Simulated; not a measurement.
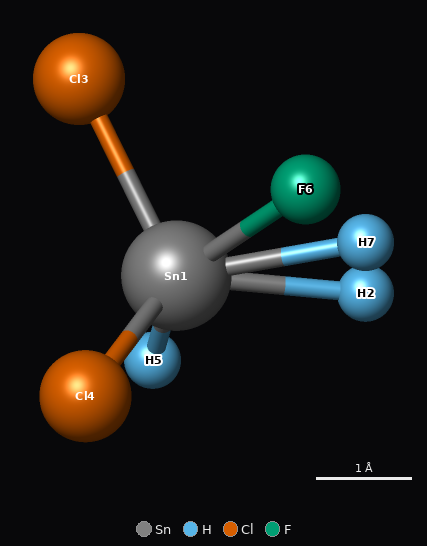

**Figure 1.** The starting structure (ball-and-stick view, seen at a tilt; atoms are numbered from 1 in the order of the input). Sticks mark near contacts. Bond lengths as drawn: Cl–Sn 2.34 Å, F–Sn 2.15 Å and H–Sn 1.71 to 2.09 Å.

# Molecular dynamics of SnH$_{3}$Cl$_{2}$F (part 1 of 5)

System: SnH$_{3}$Cl$_{2}$F.
Method: RKS r2SCAN-D4/def2-SVP.

It belongs to a series of runs on one base structure; here: dynamics from the highest image of the converged band. Figures and captions count atoms from 1; the log counts them from 0 in places.

Input file:
```yaml
crystal:
  periodic: [false, false, false]
  atoms:
    - { symbol: Sn, position_ang: [0.179473, 0.219979, -0.091108] }
    - { symbol: H, position_ang: [-0.057711, -0.067499, 1.89533] }
    - { symbol: Cl, position_ang: [2.298546, -0.046495, -1.042052] }
    - { symbol: Cl, position_ang: [-1.139491, 1.857915, -1.110115] }
    - { symbol: H, position_ang: [-0.630338, -1.265332, -0.354184] }
    - { symbol: F, position_ang: [0.970228, 1.678592, 1.281381] }
    - { symbol: H, position_ang: [0.434292, 0.789138, 1.90385] }
basis:
  gaussian: { orbitals: def2-SVP }
hamiltonian:
  xc: r2scan
  dispersion: d4
md:
  timestep: 0.5
  n_steps: 114
  ensemble: nve
  temperature: 100.0
  initial_velocities: maxwell_boltzmann
  seed: 3803
```

Launch command:
```bash
dft run input.yaml --threads 2 --pin off --max-ram 3072MiB --backend cpu --events-out ev --progress --plain --runs-dir out
```

Output:
```
Engine: dft, aarch64-unknown-linux-gnu
Functional definition: r2SCAN
  parameter k0 = 0.174
  parameter k1 = 0.065
  parameter a1 = 4.9479
  exchange = r2scan_x(k0 = k0, k1 = k1, a1 = a1)
  correlation = r2scan_c
1003 factors; their error is unknown
mean field evaluation 1: about -33630.5320 eV, gradient 3.4e1 eV
mean field evaluation 2: about -33620.3893 eV, gradient 8.4e1 eV
mean field evaluation 4: about -33632.6285 eV, gradient 4.2e0 eV
mean field evaluation 8: about -33632.6784 eV, gradient 3.2e-2 eV
mean field evaluation 16: about -33632.6379 eV, gradient 2.8e-5 eV
mean field -33632.63791573 eV, -1235.9766463824 hartree, gradient 2.8e-5 eV, S^2 0.000000; 0 other end points of the search recorded, 0 dependent functions left out
the calculation of the forces begins
reference -33632.63792569 eV, -1235.9766467485 hartree; 34, 34 occupied and 57, 57 virtual orbitals, 1003 factors
md step     0: t =     0.00 fs  T =   100.0 K  F+E_penalty+E_count = -33632.67978563 eV  E_kin = 0.064630 eV  conserved = -33632.61515563 eV  (28 SCF iters)
these checks for a lower state are left out or cut short: starts, cluster_reference, orbital_swaps, neighbouring_geometries, increment
1003 factors; their error is unknown
mean field -33632.63775556 eV, -1235.9766404963 hartree, gradient 2.3e-5 eV, S^2 0.000000; 0 other end points of the search recorded, 0 dependent functions left out
the calculation of the forces begins
reference -33632.63776553 eV, -1235.9766408625 hartree; 34, 34 occupied and 57, 57 virtual orbitals, 1003 factors
md step     1: t =     0.50 fs  T =    99.7 K  F+E_penalty+E_count = -33632.67961167 eV  E_kin = 0.064457 eV  conserved = -33632.61515473 eV  (32 SCF iters)
[... from here on the SCF iterations and repeated set-up lines of each step are left out, up to the last step ...]
md step     2: t =     1.00 fs  T =    98.9 K  F+E_penalty+E_count = -33632.67908309 eV  E_kin = 0.063932 eV  conserved = -33632.61515137 eV  (32 SCF iters)
md step     3: t =     1.50 fs  T =    97.6 K  F+E_penalty+E_count = -33632.67825474 eV  E_kin = 0.063109 eV  conserved = -33632.61514588 eV  (32 SCF iters)
md step     4: t =     2.00 fs  T =    96.1 K  F+E_penalty+E_count = -33632.67721611 eV  E_kin = 0.062078 eV  conserved = -33632.61513855 eV  (32 SCF iters)
md step     5: t =     2.50 fs  T =    94.3 K  F+E_penalty+E_count = -33632.67608535 eV  E_kin = 0.060955 eV  conserved = -33632.61512987 eV  (32 SCF iters)
md step     6: t =     3.00 fs  T =    92.7 K  F+E_penalty+E_count = -33632.67500174 eV  E_kin = 0.059881 eV  conserved = -33632.61512039 eV  (31 SCF iters)
md step     7: t =     3.50 fs  T =    91.3 K  F+E_penalty+E_count = -33632.67411776 eV  E_kin = 0.059007 eV  conserved = -33632.61511055 eV  (32 SCF iters)
md step     8: t =     4.00 fs  T =    90.5 K  F+E_penalty+E_count = -33632.67359169 eV  E_kin = 0.058491 eV  conserved = -33632.61510077 eV  (32 SCF iters)
md step     9: t =     4.50 fs  T =    90.5 K  F+E_penalty+E_count = -33632.67358100 eV  E_kin = 0.058490 eV  conserved = -33632.61509138 eV  (32 SCF iters)
md step    10: t =     5.00 fs  T =    91.5 K  F+E_penalty+E_count = -33632.67423723 eV  E_kin = 0.059155 eV  conserved = -33632.61508261 eV  (32 SCF iters)
md step    11: t =     5.50 fs  T =    93.8 K  F+E_penalty+E_count = -33632.67570258 eV  E_kin = 0.060628 eV  conserved = -33632.61507467 eV  (32 SCF iters)
md step    12: t =     6.00 fs  T =    97.5 K  F+E_penalty+E_count = -33632.67810793 eV  E_kin = 0.063040 eV  conserved = -33632.61506751 eV  (32 SCF iters)
md step    13: t =     6.50 fs  T =   102.9 K  F+E_penalty+E_count = -33632.68157302 eV  E_kin = 0.066512 eV  conserved = -33632.61506113 eV  (31 SCF iters)
md step    14: t =     7.00 fs  T =   110.1 K  F+E_penalty+E_count = -33632.68620764 eV  E_kin = 0.071152 eV  conserved = -33632.61505551 eV  (31 SCF iters)
md step    15: t =     7.50 fs  T =   119.2 K  F+E_penalty+E_count = -33632.69211353 eV  E_kin = 0.077063 eV  conserved = -33632.61505043 eV  (31 SCF iters)
md step    16: t =     8.00 fs  T =   130.5 K  F+E_penalty+E_count = -33632.69938751 eV  E_kin = 0.084342 eV  conserved = -33632.61504593 eV  (31 SCF iters)
md step    17: t =     8.50 fs  T =   144.0 K  F+E_penalty+E_count = -33632.70812379 eV  E_kin = 0.093082 eV  conserved = -33632.61504193 eV  (29 SCF iters)
md step    18: t =     9.00 fs  T =   160.0 K  F+E_penalty+E_count = -33632.71841676 eV  E_kin = 0.103378 eV  conserved = -33632.61503842 eV  (31 SCF iters)
md step    19: t =     9.50 fs  T =   178.4 K  F+E_penalty+E_count = -33632.73036356 eV  E_kin = 0.115328 eV  conserved = -33632.61503518 eV  (31 SCF iters)
md step    20: t =    10.00 fs  T =   199.7 K  F+E_penalty+E_count = -33632.74406744 eV  E_kin = 0.129035 eV  conserved = -33632.61503211 eV  (31 SCF iters)
md step    21: t =    10.50 fs  T =   223.8 K  F+E_penalty+E_count = -33632.75964088 eV  E_kin = 0.144612 eV  conserved = -33632.61502870 eV  (31 SCF iters)
md step    22: t =    11.00 fs  T =   250.9 K  F+E_penalty+E_count = -33632.77721030 eV  E_kin = 0.162185 eV  conserved = -33632.61502496 eV  (31 SCF iters)
md step    23: t =    11.50 fs  T =   281.4 K  F+E_penalty+E_count = -33632.79691690 eV  E_kin = 0.181896 eV  conserved = -33632.61502111 eV  (31 SCF iters)
md step    24: t =    12.00 fs  T =   315.5 K  F+E_penalty+E_count = -33632.81891020 eV  E_kin = 0.203892 eV  conserved = -33632.61501800 eV  (31 SCF iters)
md step    25: t =    12.50 fs  T =   353.3 K  F+E_penalty+E_count = -33632.84332818 eV  E_kin = 0.228311 eV  conserved = -33632.61501768 eV  (31 SCF iters)
md step    26: t =    13.00 fs  T =   394.9 K  F+E_penalty+E_count = -33632.87026109 eV  E_kin = 0.255239 eV  conserved = -33632.61502258 eV  (31 SCF iters)
md step    27: t =    13.50 fs  T =   440.5 K  F+E_penalty+E_count = -33632.89970377 eV  E_kin = 0.284667 eV  conserved = -33632.61503633 eV  (31 SCF iters)
md step    28: t =    14.00 fs  T =   489.6 K  F+E_penalty+E_count = -33632.93150322 eV  E_kin = 0.316443 eV  conserved = -33632.61506033 eV  (31 SCF iters)
md step    29: t =    14.50 fs  T =   541.9 K  F+E_penalty+E_count = -33632.96533848 eV  E_kin = 0.350246 eV  conserved = -33632.61509200 eV  (31 SCF iters)
md step    30: t =    15.00 fs  T =   596.7 K  F+E_penalty+E_count = -33633.00075694 eV  E_kin = 0.385631 eV  conserved = -33632.61512628 eV  (31 SCF iters)
md step    31: t =    15.50 fs  T =   653.1 K  F+E_penalty+E_count = -33633.03724832 eV  E_kin = 0.422089 eV  conserved = -33632.61515965 eV  (31 SCF iters)
md step    32: t =    16.00 fs  T =   710.4 K  F+E_penalty+E_count = -33633.07431318 eV  E_kin = 0.459124 eV  conserved = -33632.61518931 eV  (31 SCF iters)
md step    33: t =    16.50 fs  T =   767.9 K  F+E_penalty+E_count = -33633.11151890 eV  E_kin = 0.496308 eV  conserved = -33632.61521102 eV  (31 SCF iters)
md step    34: t =    17.00 fs  T =   825.2 K  F+E_penalty+E_count = -33633.14854972 eV  E_kin = 0.533325 eV  conserved = -33632.61522440 eV  (31 SCF iters)
md step    35: t =    17.50 fs  T =   881.9 K  F+E_penalty+E_count = -33633.18519857 eV  E_kin = 0.569962 eV  conserved = -33632.61523703 eV  (31 SCF iters, 3 dispersion substeps)
md step    36: t =    18.00 fs  T =   937.7 K  F+E_penalty+E_count = -33633.22127760 eV  E_kin = 0.606025 eV  conserved = -33632.61525295 eV  (29 SCF iters, 3 dispersion substeps)
md step    37: t =    18.50 fs  T =   992.2 K  F+E_penalty+E_count = -33633.25655382 eV  E_kin = 0.641283 eV  conserved = -33632.61527087 eV  (31 SCF iters, 3 dispersion substeps)
md step    38: t =    19.00 fs  T =  1045.1 K  F+E_penalty+E_count = -33633.29074986 eV  E_kin = 0.675459 eV  conserved = -33632.61529049 eV  (31 SCF iters, 3 dispersion substeps)
md step    39: t =    19.50 fs  T =  1095.9 K  F+E_penalty+E_count = -33633.32357348 eV  E_kin = 0.708269 eV  conserved = -33632.61530444 eV  (31 SCF iters, 3 dispersion substeps)
md step    40: t =    20.00 fs  T =  1144.2 K  F+E_penalty+E_count = -33633.35481365 eV  E_kin = 0.739506 eV  conserved = -33632.61530744 eV  (31 SCF iters, 3 dispersion substeps)
md step    41: t =    20.50 fs  T =  1190.0 K  F+E_penalty+E_count = -33633.38442361 eV  E_kin = 0.769126 eV  conserved = -33632.61529786 eV  (31 SCF iters, 3 dispersion substeps)
md step    42: t =    21.00 fs  T =  1233.6 K  F+E_penalty+E_count = -33633.41253097 eV  E_kin = 0.797247 eV  conserved = -33632.61528352 eV  (31 SCF iters, 3 dispersion substeps)
md step    43: t =    21.50 fs  T =  1275.0 K  F+E_penalty+E_count = -33633.43933351 eV  E_kin = 0.824059 eV  conserved = -33632.61527449 eV  (31 SCF iters, 3 dispersion substeps)
md step    44: t =    22.00 fs  T =  1314.7 K  F+E_penalty+E_count = -33633.46495193 eV  E_kin = 0.849676 eV  conserved = -33632.61527585 eV  (31 SCF iters, 3 dispersion substeps)
md step    45: t =    22.50 fs  T =  1352.4 K  F+E_penalty+E_count = -33633.48933547 eV  E_kin = 0.874047 eV  conserved = -33632.61528801 eV  (31 SCF iters, 3 dispersion substeps)
md step    46: t =    23.00 fs  T =  1387.8 K  F+E_penalty+E_count = -33633.51226603 eV  E_kin = 0.896961 eV  conserved = -33632.61530479 eV  (30 SCF iters, 3 dispersion substeps)
md step    47: t =    23.50 fs  T =  1420.6 K  F+E_penalty+E_count = -33633.53345296 eV  E_kin = 0.918134 eV  conserved = -33632.61531906 eV  (31 SCF iters, 3 dispersion substeps)
md step    48: t =    24.00 fs  T =  1450.3 K  F+E_penalty+E_count = -33633.55267520 eV  E_kin = 0.937361 eV  conserved = -33632.61531464 eV  (31 SCF iters, 3 dispersion substeps)
md step    49: t =    24.50 fs  T =  1477.1 K  F+E_penalty+E_count = -33633.56993792 eV  E_kin = 0.954633 eV  conserved = -33632.61530522 eV  (31 SCF iters, 3 dispersion substeps)
md step    50: t =    25.00 fs  T =  1500.9 K  F+E_penalty+E_count = -33633.58534354 eV  E_kin = 0.970041 eV  conserved = -33632.61530246 eV  (31 SCF iters, 3 dispersion substeps)
md step    51: t =    25.50 fs  T =  1522.0 K  F+E_penalty+E_count = -33633.59895111 eV  E_kin = 0.983651 eV  conserved = -33632.61529963 eV  (31 SCF iters, 3 dispersion substeps)
md step    52: t =    26.00 fs  T =  1540.2 K  F+E_penalty+E_count = -33633.61076656 eV  E_kin = 0.995461 eV  conserved = -33632.61530583 eV  (30 SCF iters, 3 dispersion substeps)
md step    53: t =    26.50 fs  T =  1555.5 K  F+E_penalty+E_count = -33633.62066129 eV  E_kin = 1.005338 eV  conserved = -33632.61532308 eV  (31 SCF iters, 3 dispersion substeps)
md step    54: t =    27.00 fs  T =  1567.4 K  F+E_penalty+E_count = -33633.62835859 eV  E_kin = 1.013018 eV  conserved = -33632.61534085 eV  (31 SCF iters, 3 dispersion substeps)
md step    55: t =    27.50 fs  T =  1575.5 K  F+E_penalty+E_count = -33633.63360406 eV  E_kin = 1.018263 eV  conserved = -33632.61534152 eV  (29 SCF iters, 3 dispersion substeps)
md step    56: t =    28.00 fs  T =  1579.8 K  F+E_penalty+E_count = -33633.63633992 eV  E_kin = 1.021001 eV  conserved = -33632.61533870 eV  (31 SCF iters, 3 dispersion substeps)
md step    57: t =    28.50 fs  T =  1580.3 K  F+E_penalty+E_count = -33633.63664520 eV  E_kin = 1.021324 eV  conserved = -33632.61532104 eV  (32 SCF iters, 3 dispersion substeps)
md step    58: t =    29.00 fs  T =  1577.4 K  F+E_penalty+E_count = -33633.63479393 eV  E_kin = 1.019497 eV  conserved = -33632.61529731 eV  (31 SCF iters, 3 dispersion substeps)
md step    59: t =    29.50 fs  T =  1571.7 K  F+E_penalty+E_count = -33633.63109477 eV  E_kin = 1.015797 eV  conserved = -33632.61529780 eV  (31 SCF iters, 3 dispersion substeps)
md step    60: t =    30.00 fs  T =  1563.2 K  F+E_penalty+E_count = -33633.62561154 eV  E_kin = 1.010310 eV  conserved = -33632.61530131 eV  (32 SCF iters, 3 dispersion substeps)
md step    61: t =    30.50 fs  T =  1551.9 K  F+E_penalty+E_count = -33633.61830700 eV  E_kin = 1.003005 eV  conserved = -33632.61530182 eV  (32 SCF iters, 3 dispersion substeps)
md step    62: t =    31.00 fs  T =  1537.7 K  F+E_penalty+E_count = -33633.60913057 eV  E_kin = 0.993815 eV  conserved = -33632.61531547 eV  (31 SCF iters, 3 dispersion substeps)
md step    63: t =    31.50 fs  T =  1520.5 K  F+E_penalty+E_count = -33633.59800273 eV  E_kin = 0.982703 eV  conserved = -33632.61530019 eV  (32 SCF iters, 3 dispersion substeps)
md step    64: t =    32.00 fs  T =  1500.6 K  F+E_penalty+E_count = -33633.58513948 eV  E_kin = 0.969864 eV  conserved = -33632.61527595 eV  (32 SCF iters, 3 dispersion substeps)
md step    65: t =    32.50 fs  T =  1478.7 K  F+E_penalty+E_count = -33633.57092339 eV  E_kin = 0.955668 eV  conserved = -33632.61525537 eV  (32 SCF iters, 3 dispersion substeps)
md step    66: t =    33.00 fs  T =  1455.2 K  F+E_penalty+E_count = -33633.55574496 eV  E_kin = 0.940516 eV  conserved = -33632.61522914 eV  (32 SCF iters, 3 dispersion substeps)
md step    67: t =    33.50 fs  T =  1430.9 K  F+E_penalty+E_count = -33633.53999873 eV  E_kin = 0.924781 eV  conserved = -33632.61521759 eV  (32 SCF iters, 3 dispersion substeps)
md step    68: t =    34.00 fs  T =  1406.0 K  F+E_penalty+E_count = -33633.52391480 eV  E_kin = 0.908704 eV  conserved = -33632.61521119 eV  (32 SCF iters, 3 dispersion substeps)
md step    69: t =    34.50 fs  T =  1380.8 K  F+E_penalty+E_count = -33633.50762356 eV  E_kin = 0.892422 eV  conserved = -33632.61520110 eV  (31 SCF iters, 3 dispersion substeps)
md step    70: t =    35.00 fs  T =  1355.6 K  F+E_penalty+E_count = -33633.49127875 eV  E_kin = 0.876093 eV  conserved = -33632.61518616 eV  (32 SCF iters, 3 dispersion substeps)
md step    71: t =    35.50 fs  T =  1330.7 K  F+E_penalty+E_count = -33633.47516378 eV  E_kin = 0.860008 eV  conserved = -33632.61515574 eV  (32 SCF iters, 3 dispersion substeps)
md step    72: t =    36.00 fs  T =  1306.9 K  F+E_penalty+E_count = -33633.45978375 eV  E_kin = 0.844668 eV  conserved = -33632.61511572 eV  (32 SCF iters, 3 dispersion substeps)
md step    73: t =    36.50 fs  T =  1285.3 K  F+E_penalty+E_count = -33633.44576566 eV  E_kin = 0.830687 eV  conserved = -33632.61507864 eV  (32 SCF iters, 3 dispersion substeps)
md step    74: t =    37.00 fs  T =  1266.7 K  F+E_penalty+E_count = -33633.43371535 eV  E_kin = 0.818665 eV  conserved = -33632.61505075 eV  (28 SCF iters, 3 dispersion substeps)
md step    75: t =    37.50 fs  T =  1251.8 K  F+E_penalty+E_count = -33633.42407884 eV  E_kin = 0.809038 eV  conserved = -33632.61504096 eV  (31 SCF iters, 3 dispersion substeps)
md step    76: t =    38.00 fs  T =  1240.9 K  F+E_penalty+E_count = -33633.41703684 eV  E_kin = 0.801996 eV  conserved = -33632.61504093 eV  (31 SCF iters, 3 dispersion substeps)
md step    77: t =    38.50 fs  T =  1234.1 K  F+E_penalty+E_count = -33633.41260868 eV  E_kin = 0.797568 eV  conserved = -33632.61504053 eV  (32 SCF iters, 3 dispersion substeps)
md step    78: t =    39.00 fs  T =  1231.3 K  F+E_penalty+E_count = -33633.41080518 eV  E_kin = 0.795770 eV  conserved = -33632.61503564 eV  (25 SCF iters, 3 dispersion substeps)
md step    79: t =    39.50 fs  T =  1232.7 K  F+E_penalty+E_count = -33633.41171092 eV  E_kin = 0.796686 eV  conserved = -33632.61502494 eV  (25 SCF iters, 3 dispersion substeps)
md step    80: t =    40.00 fs  T =  1238.5 K  F+E_penalty+E_count = -33633.41548348 eV  E_kin = 0.800467 eV  conserved = -33632.61501661 eV  (32 SCF iters, 3 dispersion substeps)
md step    81: t =    40.50 fs  T =  1249.0 K  F+E_penalty+E_count = -33633.42224449 eV  E_kin = 0.807225 eV  conserved = -33632.61501948 eV  (32 SCF iters, 3 dispersion substeps)
md step    82: t =    41.00 fs  T =  1264.0 K  F+E_penalty+E_count = -33633.43194146 eV  E_kin = 0.816903 eV  conserved = -33632.61503804 eV  (32 SCF iters, 3 dispersion substeps)
md step    83: t =    41.50 fs  T =  1283.0 K  F+E_penalty+E_count = -33633.44427708 eV  E_kin = 0.829207 eV  conserved = -33632.61506981 eV  (32 SCF iters, 3 dispersion substeps)
md step    84: t =    42.00 fs  T =  1305.3 K  F+E_penalty+E_count = -33633.45874619 eV  E_kin = 0.843639 eV  conserved = -33632.61510733 eV  (31 SCF iters, 3 dispersion substeps)
md step    85: t =    42.50 fs  T =  1330.1 K  F+E_penalty+E_count = -33633.47475592 eV  E_kin = 0.859616 eV  conserved = -33632.61513990 eV  (31 SCF iters, 3 dispersion substeps)
md step    86: t =    43.00 fs  T =  1356.4 K  F+E_penalty+E_count = -33633.49178616 eV  E_kin = 0.876625 eV  conserved = -33632.61516084 eV  (32 SCF iters, 3 dispersion substeps)
md step    87: t =    43.50 fs  T =  1383.8 K  F+E_penalty+E_count = -33633.50949379 eV  E_kin = 0.894323 eV  conserved = -33632.61517074 eV  (32 SCF iters, 3 dispersion substeps)
md step    88: t =    44.00 fs  T =  1411.9 K  F+E_penalty+E_count = -33633.52769669 eV  E_kin = 0.912518 eV  conserved = -33632.61517847 eV  (32 SCF iters, 3 dispersion substeps)
md step    89: t =    44.50 fs  T =  1440.6 K  F+E_penalty+E_count = -33633.54624810 eV  E_kin = 0.931055 eV  conserved = -33632.61519318 eV  (32 SCF iters, 3 dispersion substeps)
md step    90: t =    45.00 fs  T =  1469.4 K  F+E_penalty+E_count = -33633.56489596 eV  E_kin = 0.949678 eV  conserved = -33632.61521761 eV  (31 SCF iters, 3 dispersion substeps)
md step    91: t =    45.50 fs  T =  1497.7 K  F+E_penalty+E_count = -33633.58323578 eV  E_kin = 0.967989 eV  conserved = -33632.61524688 eV  (31 SCF iters, 3 dispersion substeps)
md step    92: t =    46.00 fs  T =  1524.9 K  F+E_penalty+E_count = -33633.60079298 eV  E_kin = 0.985523 eV  conserved = -33632.61527037 eV  (32 SCF iters, 3 dispersion substeps)
md step    93: t =    46.50 fs  T =  1550.2 K  F+E_penalty+E_count = -33633.61718136 eV  E_kin = 1.001901 eV  conserved = -33632.61528018 eV  (29 SCF iters, 3 dispersion substeps)
md step    94: t =    47.00 fs  T =  1573.5 K  F+E_penalty+E_count = -33633.63222092 eV  E_kin = 1.016944 eV  conserved = -33632.61527700 eV  (32 SCF iters, 3 dispersion substeps)
md step    95: t =    47.50 fs  T =  1594.7 K  F+E_penalty+E_count = -33633.64593283 eV  E_kin = 1.030666 eV  conserved = -33632.61526729 eV  (32 SCF iters, 3 dispersion substeps)
md step    96: t =    48.00 fs  T =  1614.1 K  F+E_penalty+E_count = -33633.65843419 eV  E_kin = 1.043173 eV  conserved = -33632.61526144 eV  (32 SCF iters, 3 dispersion substeps)
md step    97: t =    48.50 fs  T =  1631.6 K  F+E_penalty+E_count = -33633.66978899 eV  E_kin = 1.054524 eV  conserved = -33632.61526470 eV  (31 SCF iters, 3 dispersion substeps)
md step    98: t =    49.00 fs  T =  1647.3 K  F+E_penalty+E_count = -33633.67991558 eV  E_kin = 1.064638 eV  conserved = -33632.61527743 eV  (31 SCF iters, 3 dispersion substeps)
md step    99: t =    49.50 fs  T =  1660.7 K  F+E_penalty+E_count = -33633.68859069 eV  E_kin = 1.073298 eV  conserved = -33632.61529286 eV  (31 SCF iters, 3 dispersion substeps)
md step   100: t =    50.00 fs  T =  1671.4 K  F+E_penalty+E_count = -33633.69555324 eV  E_kin = 1.080252 eV  conserved = -33632.61530109 eV  (31 SCF iters, 3 dispersion substeps)
md step   101: t =    50.50 fs  T =  1679.3 K  F+E_penalty+E_count = -33633.70065149 eV  E_kin = 1.085355 eV  conserved = -33632.61529672 eV  (31 SCF iters, 3 dispersion substeps)
md step   102: t =    51.00 fs  T =  1684.4 K  F+E_penalty+E_count = -33633.70393538 eV  E_kin = 1.088656 eV  conserved = -33632.61527941 eV  (31 SCF iters, 3 dispersion substeps)
md step   103: t =    51.50 fs  T =  1687.1 K  F+E_penalty+E_count = -33633.70564259 eV  E_kin = 1.090384 eV  conserved = -33632.61525907 eV  (31 SCF iters, 3 dispersion substeps)
md step   104: t =    52.00 fs  T =  1687.8 K  F+E_penalty+E_count = -33633.70606420 eV  E_kin = 1.090819 eV  conserved = -33632.61524509 eV  (31 SCF iters, 3 dispersion substeps)
md step   105: t =    52.50 fs  T =  1686.8 K  F+E_penalty+E_count = -33633.70539306 eV  E_kin = 1.090151 eV  conserved = -33632.61524250 eV  (31 SCF iters, 3 dispersion substeps)
md step   106: t =    53.00 fs  T =  1684.1 K  F+E_penalty+E_count = -33633.70365351 eV  E_kin = 1.088406 eV  conserved = -33632.61524701 eV  (31 SCF iters, 3 dispersion substeps)
md step   107: t =    53.50 fs  T =  1679.6 K  F+E_penalty+E_count = -33633.70076824 eV  E_kin = 1.085520 eV  conserved = -33632.61524811 eV  (31 SCF iters, 3 dispersion substeps)
md step   108: t =    54.00 fs  T =  1673.3 K  F+E_penalty+E_count = -33633.69671028 eV  E_kin = 1.081472 eV  conserved = -33632.61523784 eV  (31 SCF iters, 3 dispersion substeps)
md step   109: t =    54.50 fs  T =  1665.5 K  F+E_penalty+E_count = -33633.69162503 eV  E_kin = 1.076409 eV  conserved = -33632.61521616 eV  (31 SCF iters, 3 dispersion substeps)
```

A run of the r2SCAN-D4/def2-SVP dynamics calculation behind this (7 atoms in its input) took 7.5 min of wall time on 2 threads of Arm Neoverse V2, with a peak memory of 0.17 GiB. The host was shared, and the program was a development build.
